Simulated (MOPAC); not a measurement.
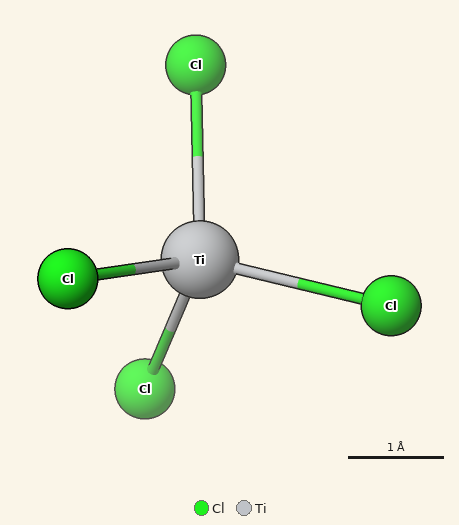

Figure 1. The input geometry (ball-and-stick view, seen at a tilt). Sticks mark near contacts. Bond lengths as drawn: Cl–Ti 2.18 Å.

## Frequency calculation, with input and output: TiCl₄

TiCl₄, SMILES [Cl][Ti]([Cl])([Cl])[Cl], computed with PM6-D3H4, closed shell, dispersion D3H4 (MOPAC 23.2.5).

The geometry was optimised with PM6-D3H4.

## The input (job.mop)
```
charge=0 force thermo(200,600,200) pm6-d3h4 aux(precision=6) t=10m threads=1
job Cl4Ti

Cl -1.042542 1 -0.072991 1 1.914413 1
Ti -0.003130 1 0.000319 1 0.001941 1
Cl 1.758999 1 -1.276994 1 0.083980 1
Cl -1.333413 1 -0.698145 1 -1.574705 1
Cl 0.604598 1 2.049578 1 -0.415766 1
```

Machine: 1 thread of Intel Xeon (Emerald Rapids), 16 GiB of memory available, shared host.

Command:
```bash
mopac job.mop
```

## The program's output
```
MOPAC v23.2.5
PM6-D3H4 CALCULATION RESULTS

 *  PM6-D3H4   - CORRECT DISPERSION AND HYDROGEN BOND TERMS USING THE D3H4 METHOD
 *
 *
 *
 *                 CHARGE ON SYSTEM = 0
 *
 *
 *
 *  FORCE      - FORCE CALCULATION SPECIFIED
 *  THREADS=1  - MULTI-THREADING NOT USED
 *  AUX        - OUTPUT AUXILIARY INFORMATION
 *  THERMO     - THERMODYNAMIC QUANTITIES TO BE CALCULATED
charge=0 force thermo(200,600,200) pm6-d3h4 aux(precision=6) t=10m threads=1
 job Cl4Ti

   ATOM   CHEMICAL          X               Y               Z
  NUMBER   SYMBOL      (ANGSTROMS)     (ANGSTROMS)     (ANGSTROMS)

     1      Cl         -1.04254200  *  -0.07299100  *   1.91441300  *
     2      Ti         -0.00313000  *   0.00031900  *   0.00194100  *
     3      Cl          1.75899900  *  -1.27699400  *   0.08398000  *
     4      Cl         -1.33341300  *  -0.69814500  *  -1.57470500  *
     5      Cl          0.60459800  *   2.04957800  *  -0.41576600  *

          CARTESIAN COORDINATES

    NO.       ATOM           X           Y           Z

     1        Cl         -1.0425     -0.0730      1.9144
     2        Ti         -0.0031      0.0003      0.0019
     3        Cl          1.7590     -1.2770      0.0840
     4        Cl         -1.3334     -0.6981     -1.5747
     5        Cl          0.6046      2.0496     -0.4158

           Empirical Formula: Cl4 Ti  =     5 atoms

      MOLECULAR POINT GROUP   :   Td

      RHF CALCULATION, NO. OF DOUBLY OCCUPIED LEVELS = 16

          HEAT OF FORMATION =    -173.835705 KCALS/MOLE

          CARTESIAN COORDINATE DERIVATIVES

   NUMBER  ATOM         X            Y            Z

     1      Cl      0.000559     0.000222    -0.002729
     2      Ti      0.000365    -0.003738     0.003718
     3      Cl      0.000364     0.002426    -0.001989
     4      Cl      0.000825    -0.000892     0.000366
     5      Cl     -0.002113     0.001982     0.000634

 DIPOLE           X         Y         Z       TOTAL
 POINT-CHG.     0.000    -0.000     0.000     0.000
 HYBRID         0.000    -0.000     0.000     0.000
 SUM            0.000    -0.000     0.000     0.000

          GRADIENT NORM =   0.00749

          MOLECULAR WEIGHT =  189.71

          ROTATIONAL CONSTANTS IN CM(-1)

          A =    0.03759300   B =    0.03759174   C =    0.03759063

           PRINCIPAL MOMENTS OF INERTIA IN UNITS OF 10**(-40)*GRAM-CM**2

          A =      744.6267   B =      744.6516   C =      744.6736

          ORIENTATION OF MOLECULE IN FORCE CALCULATION

    NO.       ATOM         X         Y         Z

     1         Cl      -2.1779   -0.0000    0.0001
     2         Ti       0.0000   -0.0000    0.0001
     3         Cl       0.7260    2.0534    0.0001
     4         Cl       0.7261   -1.0268    1.7782
     5         Cl       0.7258   -1.0265   -1.7784

    FIRST DERIVATIVES WILL BE USED IN THE CALCULATION OF SECOND DERIVATIVES

          ESTIMATED TIME TO COMPLETE CALCULATION =        0.47 SECONDS

    FOR POINT-GROUP Td   THERE ARE  24 UNIQUE SYMMETRY FUNCTIONS.

 STEP:   1 TIME =     0.02 SECS, INTEGRAL =      0.02 TIME LEFT:    599.97
 STEP:   2 TIME =     0.02 SECS, INTEGRAL =      0.03 TIME LEFT:    599.95
 STEP:   3 TIME =     0.02 SECS, INTEGRAL =      0.05 TIME LEFT:    599.94
 STEP:   4 TIME =     0.01 SECS, INTEGRAL =      0.05 TIME LEFT:    599.93
 STEP:   5 TIME =     0.02 SECS, INTEGRAL =      0.07 TIME LEFT:    599.91
 STEP:   6 TIME =     0.02 SECS, INTEGRAL =      0.09 TIME LEFT:    599.90
 STEP:   7                       INTEGRAL =      0.09 TIME LEFT:    599.90
 STEP:   8                       INTEGRAL =      0.09 TIME LEFT:    599.90
 STEP:   9                       INTEGRAL =      0.09 TIME LEFT:    599.90
 STEP:  10                       INTEGRAL =      0.09 TIME LEFT:    599.90
 STEP:  11                       INTEGRAL =      0.09 TIME LEFT:    599.90
 STEP:  12                       INTEGRAL =      0.09 TIME LEFT:    599.90
 STEP:  13                       INTEGRAL =      0.09 TIME LEFT:    599.90
 STEP:  14                       INTEGRAL =      0.09 TIME LEFT:    599.90
 STEP:  15                       INTEGRAL =      0.09 TIME LEFT:    599.90

(To convert to Hartree/Bohr^2, multiply by (10^(-21) x N x a0^2)/(4.184 x 627.51) =  0.0642)

           FORCE MATRIX IN MILLIDYNES/ANGSTROM

                 Cl  1      Ti  2      Cl  3      Cl  4      Cl  5
 ------------------------------------------------------------------
    Cl    1   1.651710
    Ti    2   1.514526   4.090880
    Cl    3   0.123237   1.514057   1.651710
    Cl    4   0.123132   1.514060   0.123132   1.651710
    Cl    5   0.123121   1.514091   0.123121   0.123121   1.651710

          HEAT OF FORMATION =    -173.835705 KCALS/MOLE

          ZERO POINT ENERGY       2.875 KCAL/MOL

           NORMAL COORDINATE ANALYSIS (Total motion = 1 Angstrom)

   Root No.       1         2         3         4         5         6         7         8

                 1 E       1 E       1 T2      1 T2      1 T2      1 A1      2 T2      2 T2

                  91.3      91.3     119.6     119.6     119.6     305.8     388.1     388.1

           1    0.0000   -0.0000    0.2058    0.0480   -0.0344    0.2500   -0.3232    0.0560
           2    0.2497    0.0124   -0.0541    0.1748   -0.0793    0.0000   -0.0024   -0.0128
           3    0.0124   -0.2497   -0.0103   -0.0849   -0.1802   -0.0000   -0.0001    0.0017
           4    0.0000   -0.0000    0.1754    0.0409   -0.0293   -0.0000    0.3453   -0.0599
           5   -0.0000   -0.0000    0.0495   -0.1599    0.0725    0.0000    0.0629    0.3309
           6    0.0000    0.0000    0.0094    0.0777    0.1648    0.0000    0.0030   -0.0434
           7   -0.2354   -0.0116   -0.1123   -0.1484    0.0763   -0.0833   -0.0655   -0.0850
           8    0.0832    0.0041    0.1705   -0.1182    0.0460   -0.2357   -0.1499   -0.2598
           9   -0.0124    0.2497   -0.0103   -0.0849   -0.1802   -0.0000   -0.0001    0.0017
          10    0.1076    0.2097   -0.1594    0.0704    0.1005   -0.0833   -0.0397    0.0655
          11   -0.1736    0.1359   -0.0998    0.0119   -0.1761    0.1179    0.0347   -0.1022
          12   -0.1442   -0.0072    0.0690    0.1972   -0.0126   -0.2041   -0.0645    0.1565
          13    0.1278   -0.1980   -0.1710   -0.0254   -0.1028   -0.0833   -0.0382    0.0443
          14   -0.1593   -0.1524   -0.0834    0.1475    0.1114    0.1178    0.0327   -0.0722
          15    0.1441    0.0071   -0.0611   -0.1323    0.1503    0.2041    0.0607   -0.1012

   Root No.       9

                 2 T2

                 388.1

           1    0.0109
           2   -0.0018
           3   -0.0144
           4   -0.0117
           5    0.0466
           6    0.3712
           7   -0.0115
           8   -0.0357
           9   -0.0144
          10   -0.0824
          11    0.1154
          12   -0.2174
          13    0.0988
          14   -0.1409
          15   -0.2553

           MASS-WEIGHTED COORDINATE ANALYSIS (NORMAL COORDINATES)

   Root No.       1         2         3         4         5         6         7         8

                 1 E       1 E       1 T2      1 T2      1 T2      1 A1      2 T2      2 T2

                  91.3      91.3     119.6     119.6     119.6     305.8     388.1     388.1

           1   -0.0000    0.0000    0.4520   -0.1010   -0.0379    0.5000   -0.5798    0.1021
           2    0.4998    0.0140   -0.0988   -0.4156   -0.0710    0.0000   -0.0043   -0.0237
           3   -0.0140    0.4998   -0.0185    0.0771   -0.4257   -0.0000   -0.0004    0.0036
           4    0.0000    0.0000    0.4478   -0.1001   -0.0375   -0.0000    0.7201   -0.1268
           5   -0.0000    0.0000    0.1051    0.4419    0.0754    0.0000    0.1299    0.7125
           6    0.0000   -0.0000    0.0196   -0.0819    0.4526    0.0000    0.0115   -0.1089
           7   -0.4712   -0.0133   -0.2598    0.3432    0.0734   -0.1667   -0.1172   -0.1577
           8    0.1666    0.0047    0.3577    0.2889    0.0369   -0.4714   -0.2681   -0.4818
           9    0.0141   -0.4998   -0.0184    0.0771   -0.4257   -0.0000   -0.0004    0.0036
          10    0.2471   -0.4015   -0.3460   -0.1065    0.2443   -0.1667   -0.0724    0.1244
          11   -0.3251   -0.2979   -0.2052   -0.1319   -0.3665    0.2357    0.0642   -0.1937
          12   -0.2886   -0.0081    0.1658   -0.4142    0.0861   -0.4082   -0.1190    0.2980
          13    0.2242    0.4147   -0.3668   -0.0194   -0.2362   -0.1666   -0.0676    0.0786
          14   -0.3414    0.2792   -0.1758   -0.2550    0.3129    0.2357    0.0573   -0.1289
          15    0.2885    0.0081   -0.1517    0.3553    0.2393    0.4083    0.1064   -0.1786

   Root No.       9

                 2 T2

                 388.1

           1    0.0246
           2   -0.0035
           3   -0.0241
           4   -0.0305
           5    0.1052
           6    0.7236
           7   -0.0219
           8   -0.0683
           9   -0.0241
          10   -0.1356
          11    0.1897
          12   -0.3587
          13    0.1684
          14   -0.2402
          15   -0.4341

          DESCRIPTION OF VIBRATIONS

 VIBRATION          2    1E          ATOM PAIR     ENERGY CONTRIBUTION    RADIAL
 FREQUENCY            91.29         Cl1 -- Ti2         +25.0% ( 38.1%)      0.0%
 TRANSITION DIPOLE   0.0000         Ti2 -- Cl3         +25.0% ( 38.1%)      0.0%
 TRAVEL (Ang.)       0.2887         Ti2 -- Cl5         +25.0% ( 38.1%)      0.0%
 REDUCED MASS        8.8633         Ti2 -- Cl4         +25.0% ( 38.1%)      0.0%
 EFFECTIVE MASS     35.4530
 FORCE CONSTANT      0.0435

 VIBRATION          5    1T2         ATOM PAIR     ENERGY CONTRIBUTION    RADIAL
 FREQUENCY           119.59         Cl1 -- Ti2         +31.2% (120.5%)      0.0%
 TRANSITION DIPOLE   0.6888         Ti2 -- Cl3         +31.0% (120.2%)      0.0%
 TRAVEL (Ang.)       0.2711         Ti2 -- Cl4         +22.1% (101.5%)      0.0%
 REDUCED MASS        7.6697         Ti2 -- Cl5         +15.8% ( 85.7%)      0.0%
 EFFECTIVE MASS     39.0524
 FORCE CONSTANT      0.0646

 VIBRATION          6    1A1         ATOM PAIR     ENERGY CONTRIBUTION    RADIAL
 FREQUENCY           305.84         Cl1 -- Ti2         +25.0% ( 45.9%)    100.0%
 TRANSITION DIPOLE   0.0000         Ti2 -- Cl3         +25.0% ( 45.9%)    100.0%
 TRAVEL (Ang.)       0.1577         Ti2 -- Cl4         +25.0% ( 45.9%)    100.0%
 REDUCED MASS        8.8632         Ti2 -- Cl5         +25.0% ( 45.9%)    100.0%
 EFFECTIVE MASS     35.4530
 FORCE CONSTANT      0.4885

 VIBRATION          9    2T2         ATOM PAIR     ENERGY CONTRIBUTION    RADIAL
 FREQUENCY           388.06         Ti2 -- Cl5         +37.8% ( 84.9%)     92.0%
 TRANSITION DIPOLE   6.4252         Ti2 -- Cl4         +30.4% ( 76.2%)     77.2%
 TRAVEL (Ang.)       0.0994         Ti2 -- Cl3         +16.1% ( 55.4%)      4.4%
 REDUCED MASS       17.5983         Cl1 -- Ti2         +15.7% ( 54.8%)      0.5%
 EFFECTIVE MASS     41.8965
 FORCE CONSTANT      1.5614

      SYMMETRY NUMBER FOR POINT-GROUP Td  = 12

          SYSTEM IS A GROUND STATE

 job Cl4Ti

          MOLECULE IS NOT LINEAR

          THERE ARE  9 GENUINE VIBRATIONS IN THIS SYSTEM
          THIS THERMODYNAMICS CALCULATION IS LIMITED TO
          MOLECULES WHICH HAVE NO INTERNAL ROTATIONS

                    CALCULATED THERMODYNAMIC PROPERTIES
                                          *
   TEMP. (K)   PARTITION FUNCTION   H.O.F.    ENTHALPY  HEAT CAPACITY ENTROPY
                                   KCAL/MOL   CAL/MOLE    CAL/K/MOL  CAL/K/MOL

 298.00  VIB.     0.1993D+03                  3117.9975    15.8576    20.9849
         ROT.     0.6041D+05                   888.2803     2.9808    24.8577
         INT.     0.1204D+08                  4006.2778    18.8384    45.8426
         TRA.     0.2526D+28                  1480.4672     4.9680    41.6245
         TOT.                     -173.836    5486.7450    23.8064    87.4671

 200.00  VIB.     0.3054D+02                  1640.7031    14.0229    14.9978
         ROT.     0.3321D+05                   596.1613     2.9808    23.6690
         INT.     0.1014D+07                  2236.8644    17.0037    38.6668
         TRA.     0.1389D+28                   993.6021     4.9680    39.6434
         TOT.                     -176.092    3230.4665    21.9717    78.3101

 400.00  VIB.     0.1051D+04                  4783.2105    16.6889    25.7847
         ROT.     0.9394D+05                  1192.3226     2.9808    25.7351
         INT.     0.9877D+08                  5975.5331    19.6698    51.5199
         TRA.     0.3929D+28                  1987.2043     4.9680    43.0869
         TOT.                     -171.360    7962.7373    24.6378    94.6068

 600.00  VIB.     0.1446D+05                  8196.9449    17.3294    32.6969
         ROT.     0.1726D+06                  1788.4838     2.9808    26.9437
         INT.     0.2495D+10                  9985.4287    20.3102    59.6406
         TRA.     0.7217D+28                  2980.8064     4.9680    45.1013
         TOT.                     -166.356   12966.2351    25.2782   104.7419

   *: NOTE: HEATS OF FORMATION ARE RELATIVE TO THE
            ELEMENTS IN THEIR STANDARD STATE AT 298K
              (=  Standard Enthalpy of Formation).

            Hvib:  Zero-point energy is not included.
                   frequencies of less than zero cm-1 are not included.
            Hrot = (3/2)RT
            Htra = (3/2)RT + pV = (5/2)RT

            Heat capacity is Cp, not Cv

           FORCE CONSTANT IN CARTESIAN COORDINATES (Millidynes/A)

    ATOM   CHEMICAL       X               Y               Z
   NUMBER   SYMBOL  FORCE CONSTANT  FORCE CONSTANT  FORCE CONSTANT

      1      Cl        1.644961        0.101336        0.101336
      2      Ti        2.361532        2.361532        2.361532
      3      Cl        0.272848        1.473449        0.101336
      4      Cl        0.272913        0.444452        1.130267
      5      Cl        0.272788        0.444273        1.130571

 *                    *
 * JOB ENDED NORMALLY *
 *                    *

 TOTAL JOB TIME:             0.11 SECONDS

 == MOPAC DONE ==
```

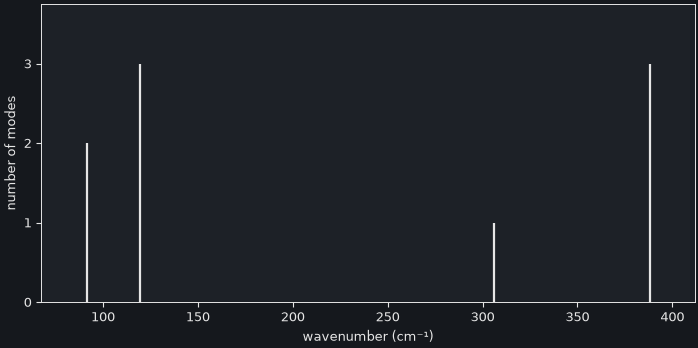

Figure 2. Harmonic vibrational wavenumbers from the force constants; neighbouring modes closer than 3 cm⁻¹ are counted in one stick. 9 modes from 91 to 388 cm⁻¹, none imaginary.

## Key numbers

- outcome: converged
- heat of formation: −173.84 kcal/mol
- basis functions: 45
- zero-point energy: 0.004582 hartree
- wavenumbers, lowest and highest: 91 and 388 cm⁻¹
- peak memory: 0.07 GiB

## Notes

MOPAC's energies along a path are heats of formation.
